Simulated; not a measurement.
Run report: AlNH$_{6}$O, molecular dynamics (part 1 of 3)

The run: molecular dynamics of AlNH$_{6}$O. Method and program: RHF/def2-SVP.

It belongs to a series of runs on one base structure; here: dynamics from the highest image of the converged band. Figures and captions count atoms from 1; the log counts them from 0 in places.

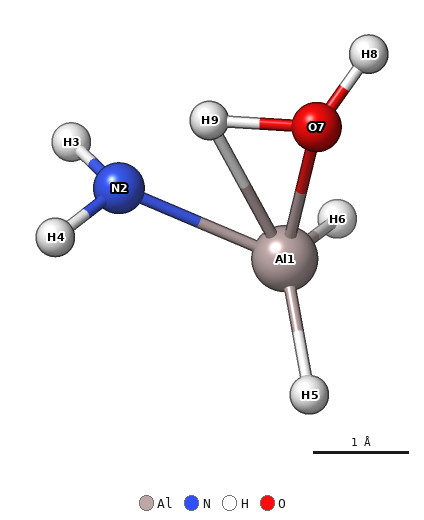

Fig. 1: The input geometry (ball-and-stick view, seen at a tilt; atoms are numbered from 1 in the order of the input). Sticks mark near contacts. Bond lengths as drawn: Al–H 1.58 to 1.97 Å, Al–N 1.93 Å, Al–O 1.90 Å, H–N 1.01 Å and H–O 0.94 to 1.15 Å.

Input
```yaml
crystal:
  periodic: [false, false, false]
  atoms:
    - { symbol: Al, position_ang: [-0.033904, 0.211701, 0.136339] }
    - { symbol: "N", position_ang: [-0.025626, 0.095575, 2.067264] }
    - { symbol: H, position_ang: [-0.75892, -0.409246, 2.536787] }
    - { symbol: H, position_ang: [0.830961, -0.07039, 2.568178] }
    - { symbol: H, position_ang: [1.383147, 0.039025, -0.542523] }
    - { symbol: H, position_ang: [-1.357906, -0.374251, -0.514864] }
    - { symbol: O, position_ang: [-0.329586, 1.997338, 0.722485] }
    - { symbol: H, position_ang: [-1.041441, 2.593941, 0.549252] }
    - { symbol: H, position_ang: [-0.292928, 1.392809, 1.696984] }
basis:
  gaussian: { orbitals: def2-SVP }
hamiltonian:
  xc: hf
md:
  timestep: 0.5
  n_steps: 200
  ensemble: nve
  temperature: 300.0
  initial_velocities: maxwell_boltzmann
  seed: 7979
```

Run on 1 thread of Arm Neoverse N1, 24 GiB of memory available, shared host.

Run as:
```bash
dft run input.yaml --threads 1 --pin off --max-ram 2048MiB --backend cpu --events-out ev --progress --plain --runs-dir out
```

Log
```
Engine: dft, aarch64-unknown-linux-gnu
Functional definition: HF
  exchange = exact_x
  correlation = 0
799 factors; integrals over basis functions are off by at most 2.8e-4 eV
mean field evaluation 1: about -10189.7446 eV, gradient 3.7e1 eV
mean field evaluation 2: about -10189.7844 eV, gradient 3.7e1 eV
mean field evaluation 4: about -10192.6753 eV, gradient 2.4e0 eV
mean field evaluation 8: about -10192.7005 eV, gradient 1.7e-1 eV
mean field -10192.70063154 eV, -374.5748393484 hartree, gradient 2.2e-5 eV, S^2 0.000000; 0 other end points of the search recorded, 0 dependent functions left out
the calculation of the forces begins
reference -10192.70063154 eV, -374.5748393484 hartree; 17, 17 occupied and 59, 59 virtual orbitals, 799 factors
md step     0: t =     0.00 fs  T =   300.0 K  F+E_penalty+E_count = -10192.70063154 eV  E_kin = 0.271446 eV  conserved = -10192.42918554 eV  (33 SCF iters)
these checks for a lower state are left out or cut short: starts, cluster_reference, orbital_swaps, neighbouring_geometries, increment
799 factors; integrals over basis functions are off by at most 2.9e-4 eV
mean field evaluation 16: about -10192.6879 eV, gradient 1.7e-4 eV
mean field -10192.68791652 eV, -374.5743720801 hartree, gradient 1.6e-5 eV, S^2 0.000000; 0 other end points of the search recorded, 0 dependent functions left out
the calculation of the forces begins
reference -10192.68791652 eV, -374.5743720801 hartree; 17, 17 occupied and 59, 59 virtual orbitals, 799 factors
md step     1: t =     0.50 fs  T =   286.3 K  F+E_penalty+E_count = -10192.68791652 eV  E_kin = 0.259070 eV  conserved = -10192.42884606 eV  (31 SCF iters)
[... from here on the SCF iterations and repeated set-up lines of each step are left out, up to the last step ...]
md step     2: t =     1.00 fs  T =   250.9 K  F+E_penalty+E_count = -10192.65495022 eV  E_kin = 0.227039 eV  conserved = -10192.42791164 eV  (32 SCF iters)
md step     3: t =     1.50 fs  T =   209.4 K  F+E_penalty+E_count = -10192.61632266 eV  E_kin = 0.189468 eV  conserved = -10192.42685498 eV  (33 SCF iters)
md step     4: t =     2.00 fs  T =   179.3 K  F+E_penalty+E_count = -10192.58842477 eV  E_kin = 0.162193 eV  conserved = -10192.42623193 eV  (33 SCF iters)
md step     5: t =     2.50 fs  T =   170.8 K  F+E_penalty+E_count = -10192.58091256 eV  E_kin = 0.154556 eV  conserved = -10192.42635630 eV  (32 SCF iters)
md step     6: t =     3.00 fs  T =   182.2 K  F+E_penalty+E_count = -10192.59193957 eV  E_kin = 0.164848 eV  conserved = -10192.42709205 eV  (33 SCF iters)
md step     7: t =     3.50 fs  T =   201.4 K  F+E_penalty+E_count = -10192.61017523 eV  E_kin = 0.182205 eV  conserved = -10192.42797015 eV  (32 SCF iters)
md step     8: t =     4.00 fs  T =   213.8 K  F+E_penalty+E_count = -10192.62194748 eV  E_kin = 0.193451 eV  conserved = -10192.42849682 eV  (33 SCF iters)
md step     9: t =     4.50 fs  T =   210.6 K  F+E_penalty+E_count = -10192.61894832 eV  E_kin = 0.190559 eV  conserved = -10192.42838906 eV  (33 SCF iters)
md step    10: t =     5.00 fs  T =   193.4 K  F+E_penalty+E_count = -10192.60271374 eV  E_kin = 0.175028 eV  conserved = -10192.42768532 eV  (32 SCF iters)
md step    11: t =     5.50 fs  T =   173.8 K  F+E_penalty+E_count = -10192.58398786 eV  E_kin = 0.157225 eV  conserved = -10192.42676308 eV  (32 SCF iters)
md step    12: t =     6.00 fs  T =   166.5 K  F+E_penalty+E_count = -10192.57683557 eV  E_kin = 0.150661 eV  conserved = -10192.42617485 eV  (32 SCF iters)
md step    13: t =     6.50 fs  T =   181.2 K  F+E_penalty+E_count = -10192.59025315 eV  E_kin = 0.163975 eV  conserved = -10192.42627829 eV  (32 SCF iters)
md step    14: t =     7.00 fs  T =   216.4 K  F+E_penalty+E_count = -10192.62277462 eV  E_kin = 0.195802 eV  conserved = -10192.42697302 eV  (32 SCF iters)
md step    15: t =     7.50 fs  T =   260.8 K  F+E_penalty+E_count = -10192.66385104 eV  E_kin = 0.236013 eV  conserved = -10192.42783811 eV  (32 SCF iters)
md step    16: t =     8.00 fs  T =   300.2 K  F+E_penalty+E_count = -10192.70011628 eV  E_kin = 0.271638 eV  conserved = -10192.42847870 eV  (30 SCF iters)
md step    17: t =     8.50 fs  T =   323.7 K  F+E_penalty+E_count = -10192.72155972 eV  E_kin = 0.292854 eV  conserved = -10192.42870568 eV  (31 SCF iters)
md step    18: t =     9.00 fs  T =   327.4 K  F+E_penalty+E_count = -10192.72472219 eV  E_kin = 0.296222 eV  conserved = -10192.42849974 eV  (30 SCF iters)
md step    19: t =     9.50 fs  T =   315.2 K  F+E_penalty+E_count = -10192.71311280 eV  E_kin = 0.285161 eV  conserved = -10192.42795133 eV  (31 SCF iters)
md step    20: t =    10.00 fs  T =   296.6 K  F+E_penalty+E_count = -10192.69563469 eV  E_kin = 0.268356 eV  conserved = -10192.42727880 eV  (32 SCF iters)
md step    21: t =    10.50 fs  T =   283.1 K  F+E_penalty+E_count = -10192.68293774 eV  E_kin = 0.256110 eV  conserved = -10192.42682727 eV  (31 SCF iters)
md step    22: t =    11.00 fs  T =   282.0 K  F+E_penalty+E_count = -10192.68204112 eV  E_kin = 0.255142 eV  conserved = -10192.42689889 eV  (32 SCF iters)
md step    23: t =    11.50 fs  T =   292.2 K  F+E_penalty+E_count = -10192.69188795 eV  E_kin = 0.264405 eV  conserved = -10192.42748320 eV  (32 SCF iters)
md step    24: t =    12.00 fs  T =   304.5 K  F+E_penalty+E_count = -10192.70368285 eV  E_kin = 0.275503 eV  conserved = -10192.42818006 eV  (30 SCF iters)
md step    25: t =    12.50 fs  T =   307.8 K  F+E_penalty+E_count = -10192.70695020 eV  E_kin = 0.278479 eV  conserved = -10192.42847082 eV  (32 SCF iters)
md step    26: t =    13.00 fs  T =   297.5 K  F+E_penalty+E_count = -10192.69730018 eV  E_kin = 0.269186 eV  conserved = -10192.42811369 eV  (32 SCF iters)
md step    27: t =    13.50 fs  T =   279.3 K  F+E_penalty+E_count = -10192.68005306 eV  E_kin = 0.252719 eV  conserved = -10192.42733377 eV  (32 SCF iters)
md step    28: t =    14.00 fs  T =   265.5 K  F+E_penalty+E_count = -10192.66690347 eV  E_kin = 0.240254 eV  conserved = -10192.42664923 eV  (32 SCF iters)
md step    29: t =    14.50 fs  T =   267.2 K  F+E_penalty+E_count = -10192.66821776 eV  E_kin = 0.241757 eV  conserved = -10192.42646027 eV  (30 SCF iters)
md step    30: t =    15.00 fs  T =   287.6 K  F+E_penalty+E_count = -10192.68700048 eV  E_kin = 0.260230 eV  conserved = -10192.42677089 eV  (31 SCF iters)
md step    31: t =    15.50 fs  T =   322.0 K  F+E_penalty+E_count = -10192.71862217 eV  E_kin = 0.291326 eV  conserved = -10192.42729587 eV  (30 SCF iters)
md step    32: t =    16.00 fs  T =   361.6 K  F+E_penalty+E_count = -10192.75493778 eV  E_kin = 0.327179 eV  conserved = -10192.42775904 eV  (30 SCF iters)
md step    33: t =    16.50 fs  T =   398.4 K  F+E_penalty+E_count = -10192.78854432 eV  E_kin = 0.360496 eV  conserved = -10192.42804864 eV  (31 SCF iters)
md step    34: t =    17.00 fs  T =   427.2 K  F+E_penalty+E_count = -10192.81473500 eV  E_kin = 0.386565 eV  conserved = -10192.42816964 eV  (31 SCF iters)
md step    35: t =    17.50 fs  T =   445.9 K  F+E_penalty+E_count = -10192.83162910 eV  E_kin = 0.403488 eV  conserved = -10192.42814085 eV  (32 SCF iters)
md step    36: t =    18.00 fs  T =   455.3 K  F+E_penalty+E_count = -10192.83990850 eV  E_kin = 0.411949 eV  conserved = -10192.42795965 eV  (32 SCF iters)
md step    37: t =    18.50 fs  T =   458.7 K  F+E_penalty+E_count = -10192.84269290 eV  E_kin = 0.415034 eV  conserved = -10192.42765889 eV  (32 SCF iters)
md step    38: t =    19.00 fs  T =   461.3 K  F+E_penalty+E_count = -10192.84478207 eV  E_kin = 0.417395 eV  conserved = -10192.42738686 eV  (31 SCF iters)
md step    39: t =    19.50 fs  T =   467.4 K  F+E_penalty+E_count = -10192.85026518 eV  E_kin = 0.422896 eV  conserved = -10192.42736925 eV  (32 SCF iters)
md step    40: t =    20.00 fs  T =   476.9 K  F+E_penalty+E_count = -10192.85923704 eV  E_kin = 0.431539 eV  conserved = -10192.42769764 eV  (32 SCF iters)
md step    41: t =    20.50 fs  T =   484.7 K  F+E_penalty+E_count = -10192.86667571 eV  E_kin = 0.438527 eV  conserved = -10192.42814844 eV  (34 SCF iters)
md step    42: t =    21.00 fs  T =   483.6 K  F+E_penalty+E_count = -10192.86586526 eV  E_kin = 0.437543 eV  conserved = -10192.42832231 eV  (30 SCF iters)
md step    43: t =    21.50 fs  T =   471.0 K  F+E_penalty+E_count = -10192.85419830 eV  E_kin = 0.426163 eV  conserved = -10192.42803546 eV  (30 SCF iters)
md step    44: t =    22.00 fs  T =   451.2 K  F+E_penalty+E_count = -10192.83581194 eV  E_kin = 0.408297 eV  conserved = -10192.42751450 eV  (30 SCF iters)
md step    45: t =    22.50 fs  T =   432.4 K  F+E_penalty+E_count = -10192.81835350 eV  E_kin = 0.391212 eV  conserved = -10192.42714117 eV  (30 SCF iters)
md step    46: t =    23.00 fs  T =   420.4 K  F+E_penalty+E_count = -10192.80746174 eV  E_kin = 0.380398 eV  conserved = -10192.42706350 eV  (31 SCF iters)
md step    47: t =    23.50 fs  T =   417.0 K  F+E_penalty+E_count = -10192.80444548 eV  E_kin = 0.377303 eV  conserved = -10192.42714297 eV  (32 SCF iters)
md step    48: t =    24.00 fs  T =   421.0 K  F+E_penalty+E_count = -10192.80809504 eV  E_kin = 0.380890 eV  conserved = -10192.42720525 eV  (32 SCF iters)
md step    49: t =    24.50 fs  T =   431.0 K  F+E_penalty+E_count = -10192.81723461 eV  E_kin = 0.390017 eV  conserved = -10192.42721774 eV  (32 SCF iters)
md step    50: t =    25.00 fs  T =   446.6 K  F+E_penalty+E_count = -10192.83136392 eV  E_kin = 0.404110 eV  conserved = -10192.42725346 eV  (31 SCF iters)
md step    51: t =    25.50 fs  T =   466.8 K  F+E_penalty+E_count = -10192.84970519 eV  E_kin = 0.422325 eV  conserved = -10192.42738009 eV  (32 SCF iters)
md step    52: t =    26.00 fs  T =   489.2 K  F+E_penalty+E_count = -10192.87023743 eV  E_kin = 0.442644 eV  conserved = -10192.42759316 eV  (32 SCF iters)
md step    53: t =    26.50 fs  T =   510.6 K  F+E_penalty+E_count = -10192.88977223 eV  E_kin = 0.461962 eV  conserved = -10192.42780987 eV  (32 SCF iters)
md step    54: t =    27.00 fs  T =   527.5 K  F+E_penalty+E_count = -10192.90518871 eV  E_kin = 0.477273 eV  conserved = -10192.42791582 eV  (31 SCF iters)
md step    55: t =    27.50 fs  T =   538.5 K  F+E_penalty+E_count = -10192.91509382 eV  E_kin = 0.487238 eV  conserved = -10192.42785583 eV  (30 SCF iters)
md step    56: t =    28.00 fs  T =   544.7 K  F+E_penalty+E_count = -10192.92055945 eV  E_kin = 0.492855 eV  conserved = -10192.42770490 eV  (31 SCF iters)
md step    57: t =    28.50 fs  T =   548.6 K  F+E_penalty+E_count = -10192.92397111 eV  E_kin = 0.496353 eV  conserved = -10192.42761805 eV  (30 SCF iters)
md step    58: t =    29.00 fs  T =   551.6 K  F+E_penalty+E_count = -10192.92677369 eV  E_kin = 0.499098 eV  conserved = -10192.42767603 eV  (30 SCF iters)
md step    59: t =    29.50 fs  T =   553.1 K  F+E_penalty+E_count = -10192.92825083 eV  E_kin = 0.500427 eV  conserved = -10192.42782383 eV  (31 SCF iters)
md step    60: t =    30.00 fs  T =   550.6 K  F+E_penalty+E_count = -10192.92620139 eV  E_kin = 0.498227 eV  conserved = -10192.42797488 eV  (31 SCF iters)
md step    61: t =    30.50 fs  T =   541.7 K  F+E_penalty+E_count = -10192.91820494 eV  E_kin = 0.490127 eV  conserved = -10192.42807835 eV  (31 SCF iters)
md step    62: t =    31.00 fs  T =   524.4 K  F+E_penalty+E_count = -10192.90255562 eV  E_kin = 0.474492 eV  conserved = -10192.42806359 eV  (31 SCF iters)
md step    63: t =    31.50 fs  T =   499.1 K  F+E_penalty+E_count = -10192.87943625 eV  E_kin = 0.451591 eV  conserved = -10192.42784503 eV  (34 SCF iters)
md step    64: t =    32.00 fs  T =   469.4 K  F+E_penalty+E_count = -10192.85215480 eV  E_kin = 0.424721 eV  conserved = -10192.42743417 eV  (30 SCF iters)
md step    65: t =    32.50 fs  T =   442.0 K  F+E_penalty+E_count = -10192.82692887 eV  E_kin = 0.399949 eV  conserved = -10192.42697968 eV  (31 SCF iters)
md step    66: t =    33.00 fs  T =   424.4 K  F+E_penalty+E_count = -10192.81066199 eV  E_kin = 0.383990 eV  conserved = -10192.42667222 eV  (25 SCF iters)
md step    67: t =    33.50 fs  T =   421.5 K  F+E_penalty+E_count = -10192.80804507 eV  E_kin = 0.381413 eV  conserved = -10192.42663172 eV  (25 SCF iters)
md step    68: t =    34.00 fs  T =   434.1 K  F+E_penalty+E_count = -10192.81966138 eV  E_kin = 0.392791 eV  conserved = -10192.42686990 eV  (25 SCF iters)
md step    69: t =    34.50 fs  T =   458.1 K  F+E_penalty+E_count = -10192.84176531 eV  E_kin = 0.414459 eV  conserved = -10192.42730647 eV  (25 SCF iters)
md step    70: t =    35.00 fs  T =   486.0 K  F+E_penalty+E_count = -10192.86757101 eV  E_kin = 0.439783 eV  conserved = -10192.42778835 eV  (32 SCF iters)
md step    71: t =    35.50 fs  T =   510.2 K  F+E_penalty+E_count = -10192.88971833 eV  E_kin = 0.461603 eV  conserved = -10192.42811518 eV  (32 SCF iters)
md step    72: t =    36.00 fs  T =   525.3 K  F+E_penalty+E_count = -10192.90339143 eV  E_kin = 0.475275 eV  conserved = -10192.42811691 eV  (31 SCF iters)
md step    73: t =    36.50 fs  T =   531.6 K  F+E_penalty+E_count = -10192.90881494 eV  E_kin = 0.481033 eV  conserved = -10192.42778198 eV  (32 SCF iters)
md step    74: t =    37.00 fs  T =   534.8 K  F+E_penalty+E_count = -10192.91123635 eV  E_kin = 0.483905 eV  conserved = -10192.42733145 eV  (31 SCF iters)
md step    75: t =    37.50 fs  T =   541.9 K  F+E_penalty+E_count = -10192.91745597 eV  E_kin = 0.490346 eV  conserved = -10192.42711022 eV  (31 SCF iters)
md step    76: t =    38.00 fs  T =   556.2 K  F+E_penalty+E_count = -10192.93062889 eV  E_kin = 0.503293 eV  conserved = -10192.42733624 eV  (30 SCF iters)
md step    77: t =    38.50 fs  T =   573.8 K  F+E_penalty+E_count = -10192.94706006 eV  E_kin = 0.519145 eV  conserved = -10192.42791461 eV  (30 SCF iters)
md step    78: t =    39.00 fs  T =   584.9 K  F+E_penalty+E_count = -10192.95771227 eV  E_kin = 0.529230 eV  conserved = -10192.42848218 eV  (30 SCF iters)
md step    79: t =    39.50 fs  T =   580.3 K  F+E_penalty+E_count = -10192.95372064 eV  E_kin = 0.525060 eV  conserved = -10192.42866084 eV  (29 SCF iters)
md step    80: t =    40.00 fs  T =   556.8 K  F+E_penalty+E_count = -10192.93213378 eV  E_kin = 0.503814 eV  conserved = -10192.42832002 eV  (30 SCF iters)
md step    81: t =    40.50 fs  T =   519.8 K  F+E_penalty+E_count = -10192.89797966 eV  E_kin = 0.470343 eV  conserved = -10192.42763654 eV  (30 SCF iters)
md step    82: t =    41.00 fs  T =   480.5 K  F+E_penalty+E_count = -10192.86168282 eV  E_kin = 0.434742 eV  conserved = -10192.42694107 eV  (30 SCF iters)
md step    83: t =    41.50 fs  T =   450.4 K  F+E_penalty+E_count = -10192.83402982 eV  E_kin = 0.407515 eV  conserved = -10192.42651440 eV  (32 SCF iters)
md step    84: t =    42.00 fs  T =   436.8 K  F+E_penalty+E_count = -10192.82174518 eV  E_kin = 0.395265 eV  conserved = -10192.42648015 eV  (25 SCF iters)
md step    85: t =    42.50 fs  T =   440.5 K  F+E_penalty+E_count = -10192.82542860 eV  E_kin = 0.398618 eV  conserved = -10192.42681046 eV  (25 SCF iters)
md step    86: t =    43.00 fs  T =   455.9 K  F+E_penalty+E_count = -10192.83992446 eV  E_kin = 0.412552 eV  conserved = -10192.42737260 eV  (32 SCF iters)
md step    87: t =    43.50 fs  T =   473.6 K  F+E_penalty+E_count = -10192.85648670 eV  E_kin = 0.428533 eV  conserved = -10192.42795360 eV  (34 SCF iters)
md step    88: t =    44.00 fs  T =   484.1 K  F+E_penalty+E_count = -10192.86627166 eV  E_kin = 0.437990 eV  conserved = -10192.42828165 eV  (31 SCF iters)
md step    89: t =    44.50 fs  T =   482.4 K  F+E_penalty+E_count = -10192.86462191 eV  E_kin = 0.436501 eV  conserved = -10192.42812115 eV  (30 SCF iters)
md step    90: t =    45.00 fs  T =   472.0 K  F+E_penalty+E_count = -10192.85450827 eV  E_kin = 0.427039 eV  conserved = -10192.42746968 eV  (31 SCF iters)
md step    91: t =    45.50 fs  T =   463.6 K  F+E_penalty+E_count = -10192.84620699 eV  E_kin = 0.419501 eV  conserved = -10192.42670604 eV  (31 SCF iters)
md step    92: t =    46.00 fs  T =   469.6 K  F+E_penalty+E_count = -10192.85133662 eV  E_kin = 0.424915 eV  conserved = -10192.42642141 eV  (32 SCF iters)
md step    93: t =    46.50 fs  T =   494.2 K  F+E_penalty+E_count = -10192.87405349 eV  E_kin = 0.447120 eV  conserved = -10192.42693311 eV  (30 SCF iters)
md step    94: t =    47.00 fs  T =   528.9 K  F+E_penalty+E_count = -10192.90647465 eV  E_kin = 0.478516 eV  conserved = -10192.42795882 eV  (31 SCF iters)
md step    95: t =    47.50 fs  T =   557.1 K  F+E_penalty+E_count = -10192.93289931 eV  E_kin = 0.504050 eV  conserved = -10192.42884933 eV  (31 SCF iters)
md step    96: t =    48.00 fs  T =   564.1 K  F+E_penalty+E_count = -10192.93950838 eV  E_kin = 0.510397 eV  conserved = -10192.42911093 eV  (29 SCF iters)
md step    97: t =    48.50 fs  T =   545.2 K  F+E_penalty+E_count = -10192.92197375 eV  E_kin = 0.493285 eV  conserved = -10192.42868849 eV  (30 SCF iters)
md step    98: t =    49.00 fs  T =   506.9 K  F+E_penalty+E_count = -10192.88657083 eV  E_kin = 0.458691 eV  conserved = -10192.42788018 eV  (30 SCF iters)
md step    99: t =    49.50 fs  T =   462.7 K  F+E_penalty+E_count = -10192.84577498 eV  E_kin = 0.418682 eV  conserved = -10192.42709348 eV  (29 SCF iters)
md step   100: t =    50.00 fs  T =   425.9 K  F+E_penalty+E_count = -10192.81195672 eV  E_kin = 0.385319 eV  conserved = -10192.42663732 eV  (32 SCF iters)
md step   101: t =    50.50 fs  T =   404.3 K  F+E_penalty+E_count = -10192.79244849 eV  E_kin = 0.365819 eV  conserved = -10192.42662941 eV  (32 SCF iters)
md step   102: t =    51.00 fs  T =   398.5 K  F+E_penalty+E_count = -10192.78757034 eV  E_kin = 0.360566 eV  conserved = -10192.42700461 eV  (33 SCF iters)
md step   103: t =    51.50 fs  T =   402.3 K  F+E_penalty+E_count = -10192.79157621 eV  E_kin = 0.364001 eV  conserved = -10192.42757489 eV  (33 SCF iters)
md step   104: t =    52.00 fs  T =   406.3 K  F+E_penalty+E_count = -10192.79568489 eV  E_kin = 0.367607 eV  conserved = -10192.42807794 eV  (32 SCF iters)
md step   105: t =    52.50 fs  T =   402.4 K  F+E_penalty+E_count = -10192.79235141 eV  E_kin = 0.364125 eV  conserved = -10192.42822640 eV  (31 SCF iters)
```

The run behind this (9 atoms in its input) took 4.6 min of wall time on one thread of Arm Neoverse N1. The machine was shared with other jobs. The program was a development build.
